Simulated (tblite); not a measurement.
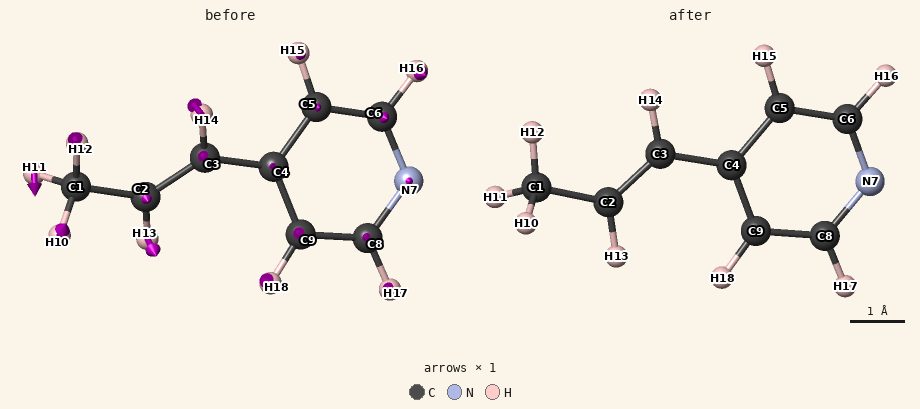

The structure of C₈H₉N before (left) and after (right) a relaxation, at one scale. The purple arrows give the displacements, at their true length.

Style: ball-and-stick. Shown at a tilt.

Method: GFN2-xTB geometry optimisation, gas phase in tblite 0.8.0. 

**Describe what moved and what it gained.**

After 91 geometry steps the energy has fallen by 0.109 eV. The largest moves after the best rigid fit, 0.67 Å, are those of H13 and H14. Largest moves by element: H 0.67 Å, C 0.25 Å, N 0.10 Å. Near-neighbour distances that change, for instance: C6–N7 1.350 → 1.323 Å, C2–C3 1.356 → 1.331 Å, N7–C8 1.343 → 1.323 Å, C2–H13 1.073 → 1.081 Å. Bond angles that change, for instance: C2–C3–C4 124.3° → 126.6°. Among other motions, torsion angles change about C3–C4 by about 35°.
